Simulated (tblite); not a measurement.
Frequency calculation, with input and output: CH6Si (charge +1)

- system: CH6Si, charge +1, multiplicity 2
- method: GFN2-xTB harmonic vibrations, gas phase (tblite 0.8.0)

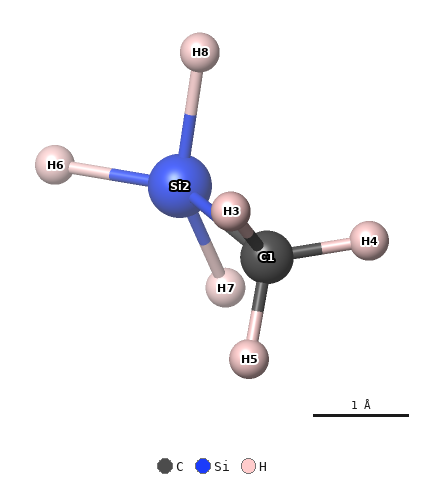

Fig. 1: The structure as given in the input (ball-and-stick view, seen at a tilt; atoms are numbered from 1 in the order of the input). Bond lengths as drawn: C–H 1.09 Å, C–Si 1.96 Å and H–Si 1.49 Å.

### Input
```
{"job": {"kind": "ir", "xc": "GFN2-xTB", "basis": "xTB"}, "charge": 1, "multiplicity": 2}
C     -0.988905    -0.219759     0.058718
Si     0.915631     0.219315    -0.080458
H     -1.445708     0.428618     0.804461
H     -1.116316    -1.260152     0.361126
H     -1.462068    -0.066394    -0.909683
H      1.920061     1.282309    -0.384311
H      1.095594    -0.549905    -1.340976
H      1.117462     0.202579     1.393468
```

The first line tells a small driver script what to run in tblite; the rest is the geometry in Å.

Machine: 1 CPU thread, shared host.

Command:
```bash
OMP_NUM_THREADS=1 python <driver script> task.json out
```

### What the program printed
```
mode    cm-1     km/mol
  1     145.6      0.06
  2     246.1      6.94
  3     380.6      5.36
  4     475.4      7.45
  5     600.6     33.10
  6     708.9     10.95
  7     772.2     51.01
  8     786.8      0.43
  9     924.7      1.77
 10    1243.9     18.91
 11    1365.8     21.95
 12    1368.9     28.20
 13    1911.0      9.02
 14    2065.3      0.65
 15    2083.0     28.90
 16    2988.7     42.77
 17    3008.8     18.22
 18    3024.1      2.74
ZPE 144.154  H(298)-E 159.936  G(298)-E 75.254 kJ/mol  S 284.03 J/(mol K)
```

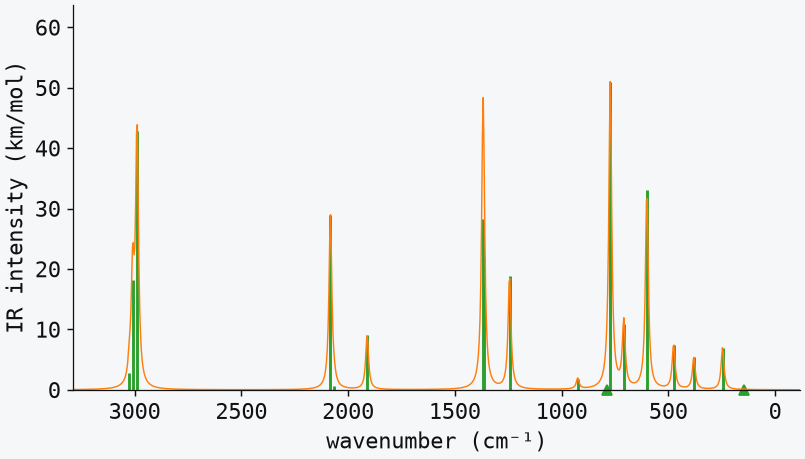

Fig. 2: Harmonic infrared spectrum, unscaled: sticks (degenerate modes added up, dark ones marked on the axis) with a Lorentzian envelope of 16 cm⁻¹ full width, scaled to the tallest stick. 18 modes from 146 to 3024 cm⁻¹, none imaginary. The strongest line is at 772 cm⁻¹ (51 km/mol).

### Key numbers

```csv
quantity,value
outcome,converged
total energy,−174.2685 eV
zero-point energy,34.4530 kcal/mol
peak memory,0.43 GiB
```

The GFN2-xTB harmonic vibrations run behind this (8 atoms in its input) needed 0.14 s on one thread of AMD EPYC 7B13. The machine was shared with other jobs, which can slow a run.
